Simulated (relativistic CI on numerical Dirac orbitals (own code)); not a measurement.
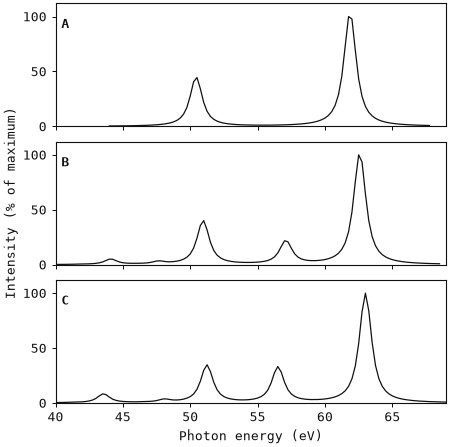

O₂,₃ X-ray absorption of Re⁷⁺, [Xe] 4f¹⁴, in 3 environments. Multiplet model: relativistic Dirac–Coulomb–Breit theory, one configuration a step, Slater integrals scaled by 0.7, 300 K, Voigt broadening (Lorentzian 1 eV, Gaussian 0.3 eV full widths), computed with a radial Dirac CI code.

(1) a field of Td symmetry with 10Dq = −43,500 cm⁻¹
(2) no crystal field (free ion)
(3) a field of Td symmetry with 10Dq = −32,350 cm⁻¹

> Match the spectra to the environments.

A is (2), maxima at 50.4 eV (44) and 61.9 eV (100); B is (3), maxima at 51.0 eV (40), 57.1 eV (22) and 62.6 eV (100); C is (1), maxima at 43.6 eV (8), 51.2 eV (35), 56.5 eV (33) and 63.0 eV (100) (heights in % of each maximum). The ground-state spin is S = 0.00 in all.

Known limits: free-ion energies, so absolute edge positions are off by a few eV from solids; core and valence shell share one n, so the strongest features autoionise and are far broader and can lie several eV off in experiment.
